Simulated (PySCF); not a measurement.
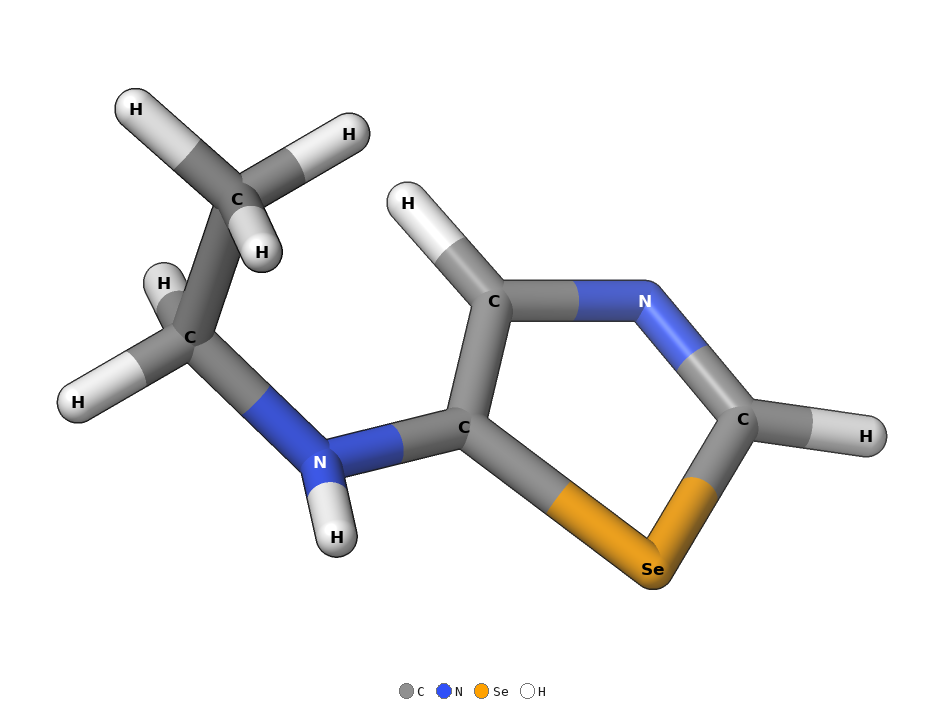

Computed geometry: GFN2-xTB optimisation. No frequency run is at hand to confirm it as a minimum. Method: PBE0/pcSseg-1, gas phase (PySCF 2.14.0).

> What is the HOMO energy (Kohn–Sham orbital)?

−5.80 eV.

> Estimate the LUMO energy (Kohn–Sham orbital).

−0.43 eV.

> Give the dipole moment at this level.

3.24 D.

The geometry is semi-empirical. Around Se such bond lengths and angles can be off by a tenth of an ångström or more and by several degrees, and values that hang on the shape move with them.

Time and hardware: the PBE0/pcSseg-1 NMR shielding run behind this took 82 s of wall time on one thread of Intel Xeon at 2.5 GHz. Shared host.
